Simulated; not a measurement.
Molecular dynamics of CH$_{4}$BClO (part 1 of 3)

System: CH$_{4}$BClO.
Method: RKS PBE/6-31G*.

It belongs to a series of runs on one base structure; here: dynamics from the last frame of an earlier run. Figures and captions count atoms from 1; the log counts them from 0 in places.

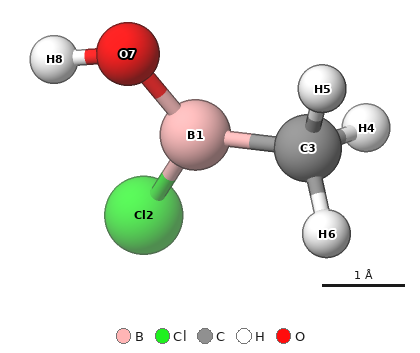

Figure 1. The structure as given in the input (ball-and-stick view, seen at a tilt; atoms are numbered from 1 in the order of the input). Bond lengths as drawn: B–C 1.50 Å, B–Cl 1.79 Å, B–O 1.38 Å, C–H 1.10 to 1.12 Å and H–O 0.97 Å.

Input:
```yaml
crystal:
  periodic: [false, false, false]
  atoms:
    - { symbol: B, position_ang: [0.060709, -0.161721, -0.071702] }
    - { symbol: Cl, position_ang: [-0.052408, -0.492913, 1.68467] }
    - { symbol: C, position_ang: [1.356916, 0.034435, -0.796776] }
    - { symbol: H, position_ang: [1.914137, -0.9086, -0.715878] }
    - { symbol: H, position_ang: [1.180516, 0.215895, -1.885035] }
    - { symbol: H, position_ang: [1.999603, 0.832546, -0.352261] }
    - { symbol: O, position_ang: [-1.120212, -0.151608, -0.776399] }
    - { symbol: H, position_ang: [-1.898115, -0.155264, -0.198727] }
basis:
  gaussian: { orbitals: "6-31G*" }
hamiltonian:
  xc: pbe
md:
  timestep: 0.25
  n_steps: 166
  ensemble: nve_milne
  temperature: 300.0
  initial_velocities: maxwell_boltzmann
  seed: 924850
```

Machine: 1 thread of Arm Neoverse V1, 24 GiB of memory available, shared host.

Launch command:
```bash
dft run input.yaml --threads 1 --pin off --max-ram 2048MiB --backend cpu --events-out ev --progress --plain --runs-dir out
```

Output:
```
Engine: dft, aarch64-unknown-linux-gnu
Functional definition: PBE
  parameter kappa = 0.804
  parameter beta = 0.06672455060314922
  exchange = pbe_x(kappa = kappa, mu = beta*pi^2/3)
  correlation = pbe_c(beta = beta)
850 factors; their error is unknown
mean field evaluation 1: about -16332.0739 eV, gradient 6.4e1 eV
mean field evaluation 2: about -16311.2922 eV, gradient 1.2e2 eV
mean field evaluation 4: about -16340.4063 eV, gradient 4.9e0 eV
mean field evaluation 8: about -16340.4613 eV, gradient 1.5e-1 eV
mean field evaluation 16: about -16340.4132 eV, gradient 8.0e-5 eV
mean field -16340.41320144 eV, -600.4991092230 hartree, gradient 1.5e-5 eV, S^2 0.000000; 0 other end points of the search recorded, 0 dependent functions left out
the calculation of the forces begins
reference -16340.41322358 eV, -600.4991100367 hartree; 20, 20 occupied and 52, 52 virtual orbitals, 850 factors
md step     0: t =     0.00 fs  T =   300.0 K  F+E_penalty+E_count = -16340.41320144 eV  E_kin = 0.232668 eV  conserved = -16340.18053344 eV  (26 SCF iters)
these checks for a lower state are left out or cut short: starts, cluster_reference, orbital_swaps, neighbouring_geometries, increment
850 factors; their error is unknown
mean field -16340.40864415 eV, -600.4989417458 hartree, gradient 8.9e-6 eV, S^2 0.000000; 0 other end points of the search recorded, 0 dependent functions left out
the calculation of the forces begins
reference -16340.40866633 eV, -600.4989425607 hartree; 20, 20 occupied and 52, 52 virtual orbitals, 850 factors
md step     1: t =     0.25 fs  T =   294.1 K  F+E_penalty+E_count = -16340.40864415 eV  E_kin = 0.228128 eV  conserved = -16340.18051592 eV  (30 SCF iters)
[... from here on the SCF iterations and repeated set-up lines of each step are left out, up to the last step ...]
md step     2: t =     0.50 fs  T =   282.6 K  F+E_penalty+E_count = -16340.39971295 eV  E_kin = 0.219165 eV  conserved = -16340.18054784 eV  (30 SCF iters)
md step     3: t =     0.75 fs  T =   266.3 K  F+E_penalty+E_count = -16340.38706780 eV  E_kin = 0.206513 eV  conserved = -16340.18055453 eV  (30 SCF iters)
md step     4: t =     1.00 fs  T =   246.5 K  F+E_penalty+E_count = -16340.37169669 eV  E_kin = 0.191148 eV  conserved = -16340.18054837 eV  (30 SCF iters)
md step     5: t =     1.25 fs  T =   224.7 K  F+E_penalty+E_count = -16340.35480355 eV  E_kin = 0.174256 eV  conserved = -16340.18054754 eV  (29 SCF iters)
md step     6: t =     1.50 fs  T =   202.6 K  F+E_penalty+E_count = -16340.33768403 eV  E_kin = 0.157130 eV  conserved = -16340.18055377 eV  (30 SCF iters)
md step     7: t =     1.75 fs  T =   181.9 K  F+E_penalty+E_count = -16340.32160759 eV  E_kin = 0.141059 eV  conserved = -16340.18054899 eV  (31 SCF iters)
md step     8: t =     2.00 fs  T =   164.0 K  F+E_penalty+E_count = -16340.30772505 eV  E_kin = 0.127177 eV  conserved = -16340.18054844 eV  (30 SCF iters)
md step     9: t =     2.25 fs  T =   150.1 K  F+E_penalty+E_count = -16340.29699175 eV  E_kin = 0.116440 eV  conserved = -16340.18055210 eV  (30 SCF iters)
md step    10: t =     2.50 fs  T =   141.3 K  F+E_penalty+E_count = -16340.29010900 eV  E_kin = 0.109559 eV  conserved = -16340.18054972 eV  (30 SCF iters)
md step    11: t =     2.75 fs  T =   137.9 K  F+E_penalty+E_count = -16340.28749498 eV  E_kin = 0.106945 eV  conserved = -16340.18054957 eV  (30 SCF iters)
md step    12: t =     3.00 fs  T =   140.2 K  F+E_penalty+E_count = -16340.28926532 eV  E_kin = 0.108715 eV  conserved = -16340.18055007 eV  (31 SCF iters)
md step    13: t =     3.25 fs  T =   147.9 K  F+E_penalty+E_count = -16340.29522839 eV  E_kin = 0.114678 eV  conserved = -16340.18055056 eV  (31 SCF iters)
md step    14: t =     3.50 fs  T =   160.3 K  F+E_penalty+E_count = -16340.30490507 eV  E_kin = 0.124354 eV  conserved = -16340.18055077 eV  (31 SCF iters)
md step    15: t =     3.75 fs  T =   176.7 K  F+E_penalty+E_count = -16340.31755463 eV  E_kin = 0.137007 eV  conserved = -16340.18054812 eV  (31 SCF iters)
md step    16: t =     4.00 fs  T =   195.6 K  F+E_penalty+E_count = -16340.33221457 eV  E_kin = 0.151663 eV  conserved = -16340.18055132 eV  (30 SCF iters)
md step    17: t =     4.25 fs  T =   215.6 K  F+E_penalty+E_count = -16340.34776466 eV  E_kin = 0.167213 eV  conserved = -16340.18055188 eV  (26 SCF iters)
md step    18: t =     4.50 fs  T =   235.3 K  F+E_penalty+E_count = -16340.36299792 eV  E_kin = 0.182451 eV  conserved = -16340.18054661 eV  (30 SCF iters)
md step    19: t =     4.75 fs  T =   252.9 K  F+E_penalty+E_count = -16340.37670831 eV  E_kin = 0.196156 eV  conserved = -16340.18055198 eV  (30 SCF iters)
md step    20: t =     5.00 fs  T =   267.2 K  F+E_penalty+E_count = -16340.38779592 eV  E_kin = 0.207243 eV  conserved = -16340.18055262 eV  (30 SCF iters)
md step    21: t =     5.25 fs  T =   277.0 K  F+E_penalty+E_count = -16340.39537233 eV  E_kin = 0.214826 eV  conserved = -16340.18054583 eV  (30 SCF iters)
md step    22: t =     5.50 fs  T =   281.5 K  F+E_penalty+E_count = -16340.39886490 eV  E_kin = 0.218312 eV  conserved = -16340.18055242 eV  (30 SCF iters)
md step    23: t =     5.75 fs  T =   280.5 K  F+E_penalty+E_count = -16340.39810404 eV  E_kin = 0.217551 eV  conserved = -16340.18055316 eV  (30 SCF iters)
md step    24: t =     6.00 fs  T =   274.4 K  F+E_penalty+E_count = -16340.39337278 eV  E_kin = 0.212826 eV  conserved = -16340.18054650 eV  (30 SCF iters)
md step    25: t =     6.25 fs  T =   264.1 K  F+E_penalty+E_count = -16340.38540664 eV  E_kin = 0.204854 eV  conserved = -16340.18055297 eV  (30 SCF iters)
md step    26: t =     6.50 fs  T =   251.1 K  F+E_penalty+E_count = -16340.37532534 eV  E_kin = 0.194772 eV  conserved = -16340.18055377 eV  (30 SCF iters)
md step    27: t =     6.75 fs  T =   237.2 K  F+E_penalty+E_count = -16340.36450209 eV  E_kin = 0.183953 eV  conserved = -16340.18054889 eV  (30 SCF iters)
md step    28: t =     7.00 fs  T =   224.1 K  F+E_penalty+E_count = -16340.35438521 eV  E_kin = 0.173832 eV  conserved = -16340.18055338 eV  (30 SCF iters)
md step    29: t =     7.25 fs  T =   213.7 K  F+E_penalty+E_count = -16340.34629220 eV  E_kin = 0.165738 eV  conserved = -16340.18055395 eV  (30 SCF iters)
md step    30: t =     7.50 fs  T =   207.2 K  F+E_penalty+E_count = -16340.34122839 eV  E_kin = 0.160677 eV  conserved = -16340.18055170 eV  (30 SCF iters)
md step    31: t =     7.75 fs  T =   205.3 K  F+E_penalty+E_count = -16340.33976394 eV  E_kin = 0.159211 eV  conserved = -16340.18055287 eV  (30 SCF iters)
md step    32: t =     8.00 fs  T =   208.1 K  F+E_penalty+E_count = -16340.34197857 eV  E_kin = 0.161426 eV  conserved = -16340.18055284 eV  (30 SCF iters)
md step    33: t =     8.25 fs  T =   215.3 K  F+E_penalty+E_count = -16340.34749711 eV  E_kin = 0.166944 eV  conserved = -16340.18055344 eV  (30 SCF iters)
md step    34: t =     8.50 fs  T =   225.7 K  F+E_penalty+E_count = -16340.35558881 eV  E_kin = 0.175038 eV  conserved = -16340.18055107 eV  (30 SCF iters)
md step    35: t =     8.75 fs  T =   238.2 K  F+E_penalty+E_count = -16340.36529187 eV  E_kin = 0.184741 eV  conserved = -16340.18055082 eV  (27 SCF iters)
md step    36: t =     9.00 fs  T =   251.4 K  F+E_penalty+E_count = -16340.37555352 eV  E_kin = 0.194999 eV  conserved = -16340.18055436 eV  (29 SCF iters)
md step    37: t =     9.25 fs  T =   264.1 K  F+E_penalty+E_count = -16340.38535108 eV  E_kin = 0.204801 eV  conserved = -16340.18054965 eV  (30 SCF iters)
md step    38: t =     9.50 fs  T =   274.9 K  F+E_penalty+E_count = -16340.39378213 eV  E_kin = 0.213233 eV  conserved = -16340.18054953 eV  (30 SCF iters)
md step    39: t =     9.75 fs  T =   283.1 K  F+E_penalty+E_count = -16340.40013134 eV  E_kin = 0.219577 eV  conserved = -16340.18055459 eV  (30 SCF iters)
md step    40: t =    10.00 fs  T =   288.0 K  F+E_penalty+E_count = -16340.40391010 eV  E_kin = 0.223361 eV  conserved = -16340.18054895 eV  (30 SCF iters)
md step    41: t =    10.25 fs  T =   289.2 K  F+E_penalty+E_count = -16340.40487381 eV  E_kin = 0.224325 eV  conserved = -16340.18054895 eV  (30 SCF iters)
md step    42: t =    10.50 fs  T =   286.9 K  F+E_penalty+E_count = -16340.40302365 eV  E_kin = 0.222470 eV  conserved = -16340.18055408 eV  (30 SCF iters)
md step    43: t =    10.75 fs  T =   281.1 K  F+E_penalty+E_count = -16340.39858969 eV  E_kin = 0.218041 eV  conserved = -16340.18054876 eV  (30 SCF iters)
md step    44: t =    11.00 fs  T =   272.6 K  F+E_penalty+E_count = -16340.39200118 eV  E_kin = 0.211452 eV  conserved = -16340.18054878 eV  (30 SCF iters)
md step    45: t =    11.25 fs  T =   262.1 K  F+E_penalty+E_count = -16340.38384285 eV  E_kin = 0.203290 eV  conserved = -16340.18055296 eV  (30 SCF iters)
md step    46: t =    11.50 fs  T =   250.5 K  F+E_penalty+E_count = -16340.37479853 eV  E_kin = 0.194249 eV  conserved = -16340.18054923 eV  (30 SCF iters)
md step    47: t =    11.75 fs  T =   238.6 K  F+E_penalty+E_count = -16340.36559540 eV  E_kin = 0.185046 eV  conserved = -16340.18054927 eV  (30 SCF iters)
md step    48: t =    12.00 fs  T =   227.4 K  F+E_penalty+E_count = -16340.35694046 eV  E_kin = 0.176389 eV  conserved = -16340.18055142 eV  (30 SCF iters)
md step    49: t =    12.25 fs  T =   217.8 K  F+E_penalty+E_count = -16340.34946017 eV  E_kin = 0.168910 eV  conserved = -16340.18055013 eV  (30 SCF iters)
md step    50: t =    12.50 fs  T =   210.3 K  F+E_penalty+E_count = -16340.34365432 eV  E_kin = 0.163104 eV  conserved = -16340.18055010 eV  (30 SCF iters)
md step    51: t =    12.75 fs  T =   205.4 K  F+E_penalty+E_count = -16340.33985383 eV  E_kin = 0.159304 eV  conserved = -16340.18054984 eV  (30 SCF iters)
md step    52: t =    13.00 fs  T =   203.3 K  F+E_penalty+E_count = -16340.33819308 eV  E_kin = 0.157642 eV  conserved = -16340.18055120 eV  (30 SCF iters)
md step    53: t =    13.25 fs  T =   203.8 K  F+E_penalty+E_count = -16340.33860666 eV  E_kin = 0.158056 eV  conserved = -16340.18055098 eV  (30 SCF iters)
md step    54: t =    13.50 fs  T =   206.7 K  F+E_penalty+E_count = -16340.34083673 eV  E_kin = 0.160289 eV  conserved = -16340.18054819 eV  (27 SCF iters)
md step    55: t =    13.75 fs  T =   211.3 K  F+E_penalty+E_count = -16340.34446207 eV  E_kin = 0.163910 eV  conserved = -16340.18055180 eV  (30 SCF iters)
md step    56: t =    14.00 fs  T =   217.1 K  F+E_penalty+E_count = -16340.34895343 eV  E_kin = 0.168402 eV  conserved = -16340.18055141 eV  (30 SCF iters)
md step    57: t =    14.25 fs  T =   223.3 K  F+E_penalty+E_count = -16340.35373764 eV  E_kin = 0.173191 eV  conserved = -16340.18054675 eV  (30 SCF iters)
md step    58: t =    14.50 fs  T =   229.2 K  F+E_penalty+E_count = -16340.35827808 eV  E_kin = 0.177726 eV  conserved = -16340.18055232 eV  (30 SCF iters)
md step    59: t =    14.75 fs  T =   234.2 K  F+E_penalty+E_count = -16340.36215886 eV  E_kin = 0.181607 eV  conserved = -16340.18055186 eV  (30 SCF iters)
md step    60: t =    15.00 fs  T =   238.0 K  F+E_penalty+E_count = -16340.36515437 eV  E_kin = 0.184608 eV  conserved = -16340.18054647 eV  (31 SCF iters)
md step    61: t =    15.25 fs  T =   240.8 K  F+E_penalty+E_count = -16340.36727368 eV  E_kin = 0.186721 eV  conserved = -16340.18055274 eV  (30 SCF iters)
md step    62: t =    15.50 fs  T =   242.7 K  F+E_penalty+E_count = -16340.36876212 eV  E_kin = 0.188210 eV  conserved = -16340.18055257 eV  (30 SCF iters)
md step    63: t =    15.75 fs  T =   244.3 K  F+E_penalty+E_count = -16340.37004951 eV  E_kin = 0.189502 eV  conserved = -16340.18054772 eV  (30 SCF iters)
md step    64: t =    16.00 fs  T =   246.4 K  F+E_penalty+E_count = -16340.37165100 eV  E_kin = 0.191098 eV  conserved = -16340.18055328 eV  (30 SCF iters)
md step    65: t =    16.25 fs  T =   249.5 K  F+E_penalty+E_count = -16340.37402866 eV  E_kin = 0.193475 eV  conserved = -16340.18055321 eV  (30 SCF iters)
md step    66: t =    16.50 fs  T =   253.9 K  F+E_penalty+E_count = -16340.37745380 eV  E_kin = 0.196904 eV  conserved = -16340.18054970 eV  (30 SCF iters)
md step    67: t =    16.75 fs  T =   259.6 K  F+E_penalty+E_count = -16340.38190321 eV  E_kin = 0.201350 eV  conserved = -16340.18055291 eV  (30 SCF iters)
md step    68: t =    17.00 fs  T =   266.2 K  F+E_penalty+E_count = -16340.38701561 eV  E_kin = 0.206463 eV  conserved = -16340.18055288 eV  (31 SCF iters)
md step    69: t =    17.25 fs  T =   272.8 K  F+E_penalty+E_count = -16340.39213752 eV  E_kin = 0.211586 eV  conserved = -16340.18055104 eV  (30 SCF iters)
md step    70: t =    17.50 fs  T =   278.4 K  F+E_penalty+E_count = -16340.39644444 eV  E_kin = 0.215893 eV  conserved = -16340.18055138 eV  (30 SCF iters)
md step    71: t =    17.75 fs  T =   281.8 K  F+E_penalty+E_count = -16340.39910362 eV  E_kin = 0.218552 eV  conserved = -16340.18055155 eV  (30 SCF iters)
md step    72: t =    18.00 fs  T =   282.2 K  F+E_penalty+E_count = -16340.39945164 eV  E_kin = 0.218900 eV  conserved = -16340.18055165 eV  (27 SCF iters)
md step    73: t =    18.25 fs  T =   279.3 K  F+E_penalty+E_count = -16340.39713701 eV  E_kin = 0.216587 eV  conserved = -16340.18054998 eV  (30 SCF iters)
md step    74: t =    18.50 fs  T =   272.9 K  F+E_penalty+E_count = -16340.39219502 eV  E_kin = 0.211644 eV  conserved = -16340.18055072 eV  (30 SCF iters)
md step    75: t =    18.75 fs  T =   263.7 K  F+E_penalty+E_count = -16340.38505437 eV  E_kin = 0.204502 eV  conserved = -16340.18055262 eV  (30 SCF iters)
md step    76: t =    19.00 fs  T =   252.6 K  F+E_penalty+E_count = -16340.37646990 eV  E_kin = 0.195920 eV  conserved = -16340.18054972 eV  (30 SCF iters)
md step    77: t =    19.25 fs  T =   240.9 K  F+E_penalty+E_count = -16340.36740020 eV  E_kin = 0.186849 eV  conserved = -16340.18055076 eV  (30 SCF iters)
md step    78: t =    19.50 fs  T =   229.9 K  F+E_penalty+E_count = -16340.35886051 eV  E_kin = 0.178307 eV  conserved = -16340.18055350 eV  (31 SCF iters)
md step    79: t =    19.75 fs  T =   220.8 K  F+E_penalty+E_count = -16340.35177387 eV  E_kin = 0.171224 eV  conserved = -16340.18055005 eV  (30 SCF iters)
md step    80: t =    20.00 fs  T =   214.4 K  F+E_penalty+E_count = -16340.34684567 eV  E_kin = 0.166295 eV  conserved = -16340.18055083 eV  (30 SCF iters)
md step    81: t =    20.25 fs  T =   211.4 K  F+E_penalty+E_count = -16340.34448132 eV  E_kin = 0.163928 eV  conserved = -16340.18055350 eV  (30 SCF iters)
md step    82: t =    20.50 fs  T =   211.7 K  F+E_penalty+E_count = -16340.34475355 eV  E_kin = 0.164203 eV  conserved = -16340.18055026 eV  (31 SCF iters)
md step    83: t =    20.75 fs  T =   215.2 K  F+E_penalty+E_count = -16340.34742013 eV  E_kin = 0.166870 eV  conserved = -16340.18055055 eV  (31 SCF iters)
md step    84: t =    21.00 fs  T =   221.0 K  F+E_penalty+E_count = -16340.35197996 eV  E_kin = 0.171427 eV  conserved = -16340.18055249 eV  (31 SCF iters)
md step    85: t =    21.25 fs  T =   228.5 K  F+E_penalty+E_count = -16340.35775276 eV  E_kin = 0.177203 eV  conserved = -16340.18055011 eV  (31 SCF iters)
md step    86: t =    21.50 fs  T =   236.5 K  F+E_penalty+E_count = -16340.36396810 eV  E_kin = 0.183418 eV  conserved = -16340.18054998 eV  (30 SCF iters)
md step    87: t =    21.75 fs  T =   244.1 K  F+E_penalty+E_count = -16340.36984408 eV  E_kin = 0.189293 eV  conserved = -16340.18055100 eV  (30 SCF iters)
md step    88: t =    22.00 fs  T =   250.3 K  F+E_penalty+E_count = -16340.37464977 eV  E_kin = 0.194099 eV  conserved = -16340.18055029 eV  (30 SCF iters)
md step    89: t =    22.25 fs  T =   254.3 K  F+E_penalty+E_count = -16340.37775019 eV  E_kin = 0.197200 eV  conserved = -16340.18054991 eV  (30 SCF iters)
md step    90: t =    22.50 fs  T =   255.4 K  F+E_penalty+E_count = -16340.37862915 eV  E_kin = 0.198079 eV  conserved = -16340.18054994 eV  (27 SCF iters)
md step    91: t =    22.75 fs  T =   253.2 K  F+E_penalty+E_count = -16340.37690173 eV  E_kin = 0.196351 eV  conserved = -16340.18055105 eV  (30 SCF iters)
md step    92: t =    23.00 fs  T =   247.3 K  F+E_penalty+E_count = -16340.37232619 eV  E_kin = 0.191776 eV  conserved = -16340.18055025 eV  (31 SCF iters)
md step    93: t =    23.25 fs  T =   237.6 K  F+E_penalty+E_count = -16340.36481408 eV  E_kin = 0.184265 eV  conserved = -16340.18054907 eV  (30 SCF iters)
md step    94: t =    23.50 fs  T =   224.2 K  F+E_penalty+E_count = -16340.35445050 eV  E_kin = 0.173899 eV  conserved = -16340.18055165 eV  (31 SCF iters)
md step    95: t =    23.75 fs  T =   207.6 K  F+E_penalty+E_count = -16340.34152307 eV  E_kin = 0.160972 eV  conserved = -16340.18055059 eV  (30 SCF iters)
md step    96: t =    24.00 fs  T =   188.3 K  F+E_penalty+E_count = -16340.32654877 eV  E_kin = 0.146000 eV  conserved = -16340.18054878 eV  (31 SCF iters)
```

Timing: the PBE/6-31G* dynamics run behind this (8 atoms in its input) took 5.7 min on one thread of Arm Neoverse V1. The machine was shared with other jobs. The program was a development build.
